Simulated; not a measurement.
# Interface layers in Zr/WSe2/Zr

The clean Zr/WSe2/Zr junction against two with a changed interface. Both electrodes are Zr hcp(0001); the barrier is WSe2 3R layers (two layers in the relaxed core). In the first transport cell, after relaxation, the nearest pair of electrode and barrier is Zr–Se at 2.79 Å, along the normal, at the lower face and Zr–Se at 2.79 Å, along the normal, at the upper one. Added layers are forced onto the same net, whatever their own spacing. All share a net of side 3.3 Å, which strains the lower electrode by +2.2 % and the barrier by +0.0 %, against typed lattice constants near PBE's. The first steps treat the bulk electrodes alone.

Main program and level: unnamed code; PBE+D3(BJ) DFT, plane waves, PAW files, in the first sound run; inputs show where later runs differ.

### 1. Set-up

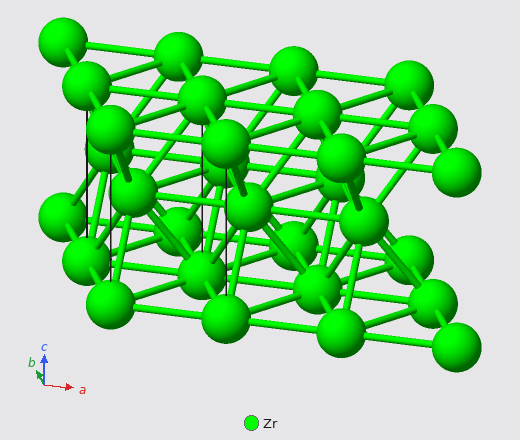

Start, viewed from a free direction; zirconium green. 3×2×1 cells are drawn. Some periodic images of atoms are drawn too.

Coordinates:

```cif
data_structure
_symmetry_space_group_name_H-M 'P6_3/mmc'
_symmetry_Int_Tables_number 194
_cell_length_a 3.3000
_cell_length_b 3.3000
_cell_length_c 5.0916
_cell_angle_alpha 90.000
_cell_angle_beta 90.000
_cell_angle_gamma 120.000
_cell_volume 48.02
loop_
_atom_site_label
_atom_site_type_symbol
_atom_site_symmetry_multiplicity
_atom_site_Wyckoff_symbol
_atom_site_fract_x
_atom_site_fract_y
_atom_site_fract_z
_atom_site_occupancy
Zr1 Zr 2 d 0.33333 0.66667 0.75000 1
```

### 2. Layer spacing of the electrode

The electrode is held to the junction's net and relaxed along the normal; its spacing is used for the ideal lead layers.

input.yaml reads:

```yaml
crystal:
  lattice:
    - [3.3, 0.0, 0.0]
    - [-1.65, 2.8578838325, 0.0]
    - [0.0, 0.0, 5.0915696594]
  atoms:
    - { symbol: Zr, position: [0.0, 0.0, 0.0] }
    - { symbol: Zr, position: [0.3333333333, 0.6666666667, 0.5] }
kpoints:
  mp_grid: { grid: [12, 12, 6] }
scf:
  occupations: { method: fermi_dirac, width: 0.1 }
  max_iter: 150
hamiltonian:
  xc: pbe
  dispersion: d3bj
relax:
  f_tol: 0.01
  max_steps: 40
  cell: { fix: [a, b, angles] }
```

On the command line:

```
$ dft run input.yaml --threads 4 --pin off --max-ram 12288MiB --backend cpu --events-out ev --progress --plain --runs-dir out
```

Numbers of over 12 decimals in the logs are rounded to 6 here.

Log:

```text
Engine: dft, aarch64-unknown-linux-gnu
Pseudopotentials: kind: paw
Pseudopotential: Zr, paw, valence charge 12, recommended cutoff 420 eV (normal), Zr.paw
Functional definition: PBE
  parameter kappa = 0.804
  parameter beta = 0.066725
  exchange = pbe_x(kappa = kappa, mu = beta*pi^2/3)
  correlation = pbe_c(beta = beta)
Crystal: 2 atoms, lattice volume = 48.019 Å³
Basis set: ecut = 420 eV, 953 PW (Γ), exchange–correlation on 48×48×72 points (8 copies of the dense FFT grid, shifted against one another)
Bands: 16, of which v1, the nominal top of the filled ones, is band 12 counted from 1 (11 counted from 0)
Symmetry: 24 space group operations
Space group: P63/mmc (ITA 194), of the structure as read, at distance tolerance 3.6e-5 Å
k-points: 76 of 864
Non-local potential: Zr, projectors of the file, l = 0: 3, l = 1: 2, l = 2: 2, l = 3: 2
PAW form: soft (Blöchl's): semilocal exchange-correlation on the pseudo side does not see the compensation charge
PAW one-centre angular grid: Zr, 590 points (default); XC on 64 Gauss nodes
Initial density: superposition of atomic densities (neutral atoms: chi_scale 0, normalization atom), corrected by the library's trained network
Initial wavefunctions: pseudopotential atomic-orbital guess
Functional: x = pbe(κ = 0.804, μ = 0.219515), c = pbe(β = 0.066725)
SCF iter   1: F=—  HF=-8368.709244 eV  |F-HF|=—  |Δ(HF+E_count)|=         —  Δρ=3.04e-3  dr2=2.23e-3  ethr=1.77e-3  ⟨swp⟩=5.0  Hψ=11336  notcnv=0
automatic band count: the SCF goes on with 20 bands, as 16 were too few: the levels above may hold too much charge
preconditioner: auto → none  [metal: Δε(μ)=0.021 eV  Ē_g=4.777 eV  σ=0.100 eV  W_gap=0.05  n_scr=8 (ndim 8)  ℏωp=15.2 eV  f_vac=0.000  D(μ)=2.07/eV (n_scr^D=22)  sad-step TF]
SCF iter   2: F=—  HF=-8368.708151 eV  |F-HF|=—  |Δ(HF+E_count)|=   1.09e-3  Δρ=1.80e-3  dr2=8.33e-4  ethr=9.31e-6  ⟨swp⟩=2.7  Hψ=2888  notcnv=0
SCF iter   3: F=—  HF=-8368.708378 eV  |F-HF|=—  |Δ(HF+E_count)|=   2.26e-4  Δρ=2.90e-4  dr2=1.84e-5  ethr=3.47e-6  ⟨swp⟩=2.9  Hψ=2405  notcnv=0
SCF iter   4: F=—  HF=-8368.708364 eV  |F-HF|=—  |Δ(HF+E_count)|=   1.35e-5  Δρ=7.71e-5  dr2=1.04e-6  ethr=7.66e-8  ⟨swp⟩=2.9  Hψ=2513  notcnv=0
iter 5 did not close the SCF: its close was put off for the readings that it lacked (scf_convergence_deferred on its scf_iter line)
SCF iter   5: F=-8368.708364 eV  HF=-8368.708364 eV  |F-HF|=2.06e-9  |Δ(HF+E_count)|=   9.22e-8  Δρ=1.50e-5  dr2=4.72e-8  ethr=4.35e-9  ⟨swp⟩=1.9  Hψ=1761  notcnv=0
SCF iter   6: F=-8368.708364 eV  HF=-8368.708364 eV  |F-HF|=9.09e-12  |Δ(HF+E_count)|=   6.03e-9  Δρ=1.10e-6  dr2=1.98e-10  ethr=1.97e-10  ⟨swp⟩=2.0  Hψ=4807  notcnv=0
SCF 1 converged in 6 iterations: F = -8368.708364 eV  dr2 = 1.98e-10
  greatest PAW one-centre occupation: 0.996 electrons in one spin orbital (limit 2), on the Zr atom at site 1 (counted from 0), in its partial waves of l = 0
relax step   1: F+E_penalty+E_count = -8368.70836427 eV  Δ(F+E_penalty+E_count) = +0.000e0 eV  max|allowed force component| = 0.000e0 eV/Å  Δτ_max = 0.0000 Å  P = -5.665 GPa  Ω = 48.019 Å³  fix = [a, b, alpha, beta, gamma]  reactions: a -6.718, b -6.718 GPa  (6 SCF iters, dr2 threshold 1.00e-7 eV, accepted)
Crystal: 2 atoms, lattice volume = 46.390 Å³
Basis set: ecut = 420 eV, 929 PW (Γ), exchange–correlation on 48×48×72 points (8 copies of the dense FFT grid, shifted against one another)
Bands: 20, of which v1, the nominal top of the filled ones, is band 12 counted from 1 (11 counted from 0)
Initial density: handed on by an earlier stage of this run
Initial wavefunctions: those handed on with the density
iter 1 solved again at ethr=1.59e-6 eV; its pass at ethr=3.10e-3 eV (dr2=3.81e-4 eV) is discarded
SCF iter   1: F=—  HF=-8368.717454 eV  |F-HF|=—  |Δ(HF+E_count)|=         —  Δρ=1.26e-3  dr2=3.77e-4  ethr=1.59e-6  ⟨swp⟩=1.7  Hψ=9098  notcnv=0
preconditioner: auto → none  [metal: Δε(μ)=0.021 eV  Ē_g=4.945 eV  σ=0.100 eV  W_gap=0.05  n_scr=8 (ndim 8)  ℏωp=15.4 eV  f_vac=0.000  D(μ)=2.02/eV (n_scr^D=22)]
SCF iter   2: F=—  HF=-8368.717421 eV  |F-HF|=—  |Δ(HF+E_count)|=   3.25e-5  Δρ=5.79e-4  dr2=5.21e-5  ethr=1.57e-6  ⟨swp⟩=1.4  Hψ=1666  notcnv=0
SCF iter   3: F=—  HF=-8368.717432 eV  |F-HF|=—  |Δ(HF+E_count)|=   1.13e-5  Δρ=8.85e-5  dr2=8.87e-7  ethr=2.17e-7  ⟨swp⟩=2.0  Hψ=1676  notcnv=0
iter 4 did not close the SCF: its close was put off for the readings that it lacked (scf_convergence_deferred on its scf_iter line)
SCF iter   4: F=-8368.717433 eV  HF=-8368.717433 eV  |F-HF|=6.13e-9  |Δ(HF+E_count)|=   8.94e-7  Δρ=6.72e-6  dr2=8.84e-9  ethr=3.69e-9  ⟨swp⟩=2.6  Hψ=2316  notcnv=0
iter 5 did not close the SCF: its close was put off for the readings that it lacked (scf_convergence_deferred on its scf_iter line)
SCF iter   5: F=-8368.717433 eV  HF=-8368.717433 eV  |F-HF|=2.73e-11  |Δ(HF+E_count)|=   6.86e-9  Δρ=7.04e-7  dr2=1.01e-10  ethr=3.68e-11  ⟨swp⟩=2.5  Hψ=2412  notcnv=0
SCF iter   6: F=-8368.717433 eV  HF=-8368.717433 eV  |F-HF|=3.64e-12  |Δ(HF+E_count)|=  4.37e-11  Δρ=1.00e-7  dr2=4.19e-12  ethr=1.00e-12  ⟨swp⟩=1.0  Hψ=4070  notcnv=0
SCF 2 converged in 6 iterations: F = -8368.717433 eV  dr2 = 4.19e-12
relax step   2: F+E_penalty+E_count = -8368.71743328 eV  Δ(F+E_penalty+E_count) = -9.069e-3 eV  max|allowed force component| = 6.939e-18 eV/Å  Δτ_max = 0.0000 Å  P = -2.516 GPa  Ω = 46.390 Å³  energy of the carried Pulay correction = +1.828e-4 eV  fix = [a, b, alpha, beta, gamma]  reactions: a -4.730, b -4.730 GPa  (6 SCF iters, dr2 threshold 2.00e-7 eV, accepted)
Crystal: 2 atoms, lattice volume = 46.959 Å³
iter 1 solved again at ethr=1.25e-7 eV; its pass at ethr=3.10e-3 eV (dr2=3.01e-5 eV) is discarded
SCF iter   1: F=—  HF=-8368.720637 eV  |F-HF|=—  |Δ(HF+E_count)|=         —  Δρ=4.61e-4  dr2=5.02e-5  ethr=1.25e-7  ⟨swp⟩=2.9  Hψ=8757  notcnv=0
preconditioner: auto → none  [metal: Δε(μ)=0.047 eV  Ē_g=4.883 eV  σ=0.100 eV  W_gap=0.11  n_scr=8 (ndim 8)  ℏωp=15.3 eV  f_vac=0.000  D(μ)=2.04/eV (n_scr^D=22)]
SCF iter   2: F=—  HF=-8368.720627 eV  |F-HF|=—  |Δ(HF+E_count)|=   1.03e-5  Δρ=2.11e-4  dr2=6.79e-6  ethr=1.25e-7  ⟨swp⟩=2.3  Hψ=2135  notcnv=0
iter 3 did not close the SCF: its close was put off for the readings that it lacked (scf_convergence_deferred on its scf_iter line)
SCF iter   3: F=-8368.720629 eV  HF=-8368.720629 eV  |F-HF|=1.17e-7  |Δ(HF+E_count)|=   1.77e-6  Δρ=3.39e-5  dr2=1.27e-7  ethr=2.83e-8  ⟨swp⟩=2.0  Hψ=1733  notcnv=0
iter 4 did not close the SCF: its close was put off for the readings that it lacked (scf_convergence_deferred on its scf_iter line)
SCF iter   4: F=-8368.720629 eV  HF=-8368.720629 eV  |F-HF|=6.98e-10  |Δ(HF+E_count)|=   1.23e-7  Δρ=2.29e-6  dr2=1.14e-9  ethr=5.30e-10  ⟨swp⟩=2.4  Hψ=2191  notcnv=0
iter 5 did not close the SCF: its close was put off for the readings that it lacked (scf_convergence_deferred on its scf_iter line)
SCF iter   5: F=-8368.720629 eV  HF=-8368.720629 eV  |F-HF|=1.09e-11  |Δ(HF+E_count)|=  8.11e-10  Δρ=2.72e-7  dr2=1.24e-11  ethr=4.76e-12  ⟨swp⟩=2.5  Hψ=2383  notcnv=0
SCF iter   6: F=-8368.720629 eV  HF=-8368.720629 eV  |F-HF|=0.00e0  |Δ(HF+E_count)|=  1.09e-11  Δρ=2.72e-8  dr2=2.88e-13  ethr=1.00e-12  ⟨swp⟩=1.0  Hψ=3347  notcnv=0
SCF 3 converged in 6 iterations: F = -8368.720629 eV  dr2 = 2.88e-13
relax step   3: F+E_penalty+E_count = -8368.72062878 eV  Δ(F+E_penalty+E_count) = -3.195e-3 eV  max|allowed force component| = 4.279e-17 eV/Å  Δτ_max = 0.0000 Å  P = -3.679 GPa  Ω = 46.959 Å³  energy of the carried Pulay correction = +1.182e-4 eV  fix = [a, b, alpha, beta, gamma]  reactions: a -5.485, b -5.485 GPa  (6 SCF iters, dr2 threshold 2.00e-7 eV, accepted)
[...]
relax step   4: F+E_penalty+E_count = -8368.72063513 eV  Δ(F+E_penalty+E_count) = -6.358e-6 eV  max|allowed force component| = 4.510e-17 eV/Å  Δτ_max = 0.0000 Å  P = -3.641 GPa  Ω = 46.940 Å³  energy of the carried Pulay correction = +1.204e-4 eV  fix = [a, b, alpha, beta, gamma]  reactions: a -5.461, b -5.461 GPa  (6 SCF iters, dr2 threshold 1.14e-8 eV, accepted)
Initial wavefunctions: pseudopotential atomic-orbital guess (no wavefunctions were taken with the density)
iter 1 solved again at ethr=4.64e-8 eV; its pass at ethr=3.10e-3 eV (dr2=1.11e-5 eV) is discarded
SCF iter   1: F=—  HF=-8368.720531 eV  |F-HF|=—  |Δ(HF+E_count)|=         —  Δρ=2.90e-5  dr2=4.43e-8  ethr=4.64e-8  ⟨swp⟩=3.4  Hψ=10390  notcnv=0
SCF iter   2: F=—  HF=-8368.720525 eV  |F-HF|=—  |Δ(HF+E_count)|=   5.85e-6  Δρ=1.44e-5  dr2=9.88e-9  ethr=1.85e-10  ⟨swp⟩=2.4  Hψ=2429  notcnv=0
SCF iter   3: F=—  HF=-8368.720525 eV  |F-HF|=—  |Δ(HF+E_count)|=   2.67e-8  Δρ=8.77e-7  dr2=6.36e-11  ethr=4.12e-11  ⟨swp⟩=2.4  Hψ=2389  notcnv=0
iter 4 did not close the SCF: its close was put off for the readings that it lacked (scf_convergence_deferred on its scf_iter line)
SCF iter   4: F=-8368.720525 eV  HF=-8368.720525 eV  |F-HF|=7.28e-12  |Δ(HF+E_count)|=  1.67e-10  Δρ=1.79e-7  dr2=3.35e-12  ethr=1.00e-12  ⟨swp⟩=2.0  Hψ=2328  notcnv=0
iter 5 did not close the SCF: its close was put off for the readings that it lacked (scf_convergence_deferred on its scf_iter line)
SCF iter   5: F=-8368.720525 eV  HF=-8368.720525 eV  |F-HF|=3.64e-12  |Δ(HF+E_count)|=  1.09e-11  Δρ=1.71e-8  dr2=7.52e-14  ethr=1.00e-12  ⟨swp⟩=1.0  Hψ=1520  notcnv=0
iter 6 did not close the SCF: its close was put off for the readings that it lacked (scf_convergence_deferred on its scf_iter line)
SCF iter   6: F=-8368.720525 eV  HF=-8368.720525 eV  |F-HF|=1.82e-12  |Δ(HF+E_count)|=  7.28e-12  Δρ=2.41e-9  dr2=8.66e-16  ethr=1.00e-12  ⟨swp⟩=1.0  Hψ=1520  notcnv=0
iter 7 did not close the SCF: its close was put off for the readings that it lacked (scf_convergence_deferred on its scf_iter line)
SCF iter   7: F=-8368.720525 eV  HF=-8368.720525 eV  |F-HF|=0.00e0  |Δ(HF+E_count)|=  3.64e-12  Δρ=3.77e-10  dr2=2.32e-17  ethr=1.00e-12  ⟨swp⟩=1.0  Hψ=1520  notcnv=0
SCF iter   8: F=-8368.720525 eV  HF=-8368.720525 eV  |F-HF|=0.00e0  |Δ(HF+E_count)|=    0.00e0  Δρ=7.72e-11  dr2=6.16e-19  ethr=1.00e-12  ⟨swp⟩=2.0  Hψ=3536  notcnv=0
SCF 5 converged in 8 iterations: F = -8368.720525 eV  dr2 = 6.16e-19
relax step   5: F+E_penalty+E_count = -8368.72052482 eV  Δ(F+E_penalty+E_count) = +1.103e-4 eV  max|allowed force component| = 3.816e-17 eV/Å  Δτ_max = 0.0000 Å  P = -3.642 GPa  Ω = 46.940 Å³  fix = [a, b, alpha, beta, gamma]  reactions: a -5.461, b -5.461 GPa  stress off target by 4.80e-3 GPa on what of the cell is left free  SCF on the basis re-selected at this cell (its energy is not comparable with the rows above)  (8 SCF iters)
basis re-selected at this cell: Δ(F+E_penalty+E_count) = +1.103e-4 eV, ΔP = -0.002 GPa vs the last step (what re-selecting the basis moved, of the pressure what is left beyond the Pulay correction that the steps carried, after the strain that the cell walked since its last selection, with what the two solves' SCF thresholds leave and, on support functions, any second-order correction that the steps lacked; it is no m [...]
SCF converged after 8 iterations
Free energy (F): -8368.720525 eV
Harris-Foulkes:  -8368.720525 eV  (|F-HF|=0.00e0)
Internal energy: -8368.651565 eV  (E = F + TS)
E sigma→0 (E₀):  -8368.686045 eV
Entropy (-TS):   -0.068960 eV (-34.480 meV/atom)
Fermi energy:    13.861495 eV
--- Per-component energies (eV) ---
  E_band       = -197.300624
  E_kinetic    = 664.897897
  E_local      = -1264.176916  (includes V_loc(G=0)·N_el)
  E_nonlocal   = 161.049754
  E_hartree    = 391.588016
  E_xc         = -322.781900
  E_vxc        = -381.134192  (∫ρ·V_xc dr)
  E_paw        = -5908.236318  (= ΣΔE_a)
  E_vpaw       = -161.113250  (= ΣTr[D̂ρ^β])
  E_aug_tail   = 0.000049  (compensation charges beyond the density's cutoff)
  E_ewald      = -2089.943876
  E_disp       = -1.048271  (pairwise vdW)
  E_smearing   = -0.068960  (= −TS)
  E_closure    = 0.000000  (closes the sum)
  Σ components = -8368.720525   (vs F -8368.720525, Δ=0.00e0)
--- Forces (eV/Å), atoms counted from 1 ---
  atom   1  Zr     0.00000000    -0.00000000     0.00000000
  atom   2  Zr     0.00000000     0.00000000     0.00000000
  max |Σ_I F_I| component: 2.31e-18 eV/Å
--- Stress (GPa, compression-positive) ---
       -5.460937      -0.000000       0.000000
        0.000000      -5.460937       0.000000
        0.000000       0.000000      -0.004798
  P = ⅓ Tr σ = -3.6422 GPa (-36.422 kbar)
--- Relaxed structure (4 steps of the walk, 4 accepted, 1 SCFs on fresh bases) ---
  F+E_penalty+E_count = -8368.72052482 eV   max|allowed force component| = 3.816e-17 eV/Å   (the final SCF, on the basis selected at the relaxed cell)
  cell:  # Å, volume = 46.9398 Å³
    - [3.300000, 0, 0.0]
    - [-1.650000, 2.857884, 0.0]
    - [0.0, 0.0, 4.977173]
  atoms:
    - { symbol: Zr, position: [9.251858539620026e-18, -5.0885221963063406e-17, 0.0] }
    - { symbol: Zr, position: [0.333333, 0.666667, 0.5] }
```

Run time: 3.3 s. Hardware: 4 threads of Arm Neoverse V2, shared host; peak memory 0.39 GiB.

The steps of the relaxation:

| step | energy less that of the first step (eV) | largest force component (eV/Å) | pressure (GPa) | volume (Å³) |
| --- | --- | --- | --- | --- |
| 1 | 0.0000 | 0.0000 | -5.66 | 48.02 |
| 2 | -0.0091 | 0.0000 | -2.52 | 46.39 |
| 3 | -0.0123 | 0.0000 | -3.68 | 46.96 |
| 4 | -0.0123 | 0.0000 | -3.64 | 46.94 |
| 5* | -0.0122 | 0.0000 | -3.64 | 46.94 |

Relaxation steps marked * repeat the geometry before them on a plane-wave basis chosen anew for their cell, so energy and pressure can jump there.

Forces are held to the 24 operations that the run works with; a distortion that breaks them can't arise in this run.

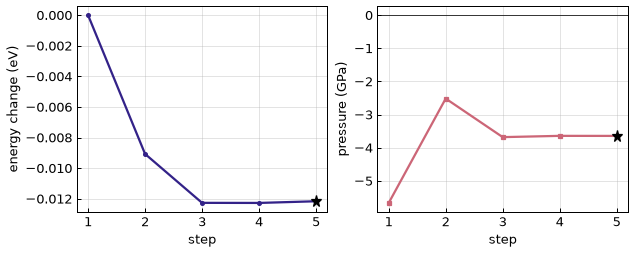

Energy and pressure along the relaxation. Stars mark steps on a basis chosen anew.

| conventional cell, symmetrised | before | after | change |
| --- | --- | --- | --- |
| a (Å) | 3.300 | 3.300 | +0.0 % |
| b (Å) | 3.300 | 3.300 | +0.0 % |
| c (Å) | 5.092 | 4.977 | -2.2 % |
| volume (Å³/atom) | 24.01 | 23.47 | -2.2 % |

The relaxed structure:

```cif
data_structure
_symmetry_space_group_name_H-M 'P 1'
_symmetry_Int_Tables_number 1
_cell_length_a 3.3000
_cell_length_b 3.3000
_cell_length_c 4.9772
_cell_angle_alpha 90.000
_cell_angle_beta 90.000
_cell_angle_gamma 120.000
_cell_volume 46.94
loop_
_atom_site_label
_atom_site_type_symbol
_atom_site_fract_x
_atom_site_fract_y
_atom_site_fract_z
_atom_site_occupancy
Zr1 Zr 0.00000 0.00000 0.00000 1
Zr2 Zr 0.33333 0.66667 0.50000 1
```

Numbers from this step:

| Property | Result |
| --- | --- |
| free energy | -8368.7205 eV |
| Fermi energy | 13.86 eV |
| pressure | -3.642 GPa |

[end of part 1 of 6]

[Logs are printed without paths, hosts, clocks, repeated set-up lines and the standing remarks that a program may print on its own settings, such as how far it seeks lower states.]

[Hosts, paths, dates, database ids (printed as entryN), source tags and the programs' standing remarks are cut or masked in the printed files.]
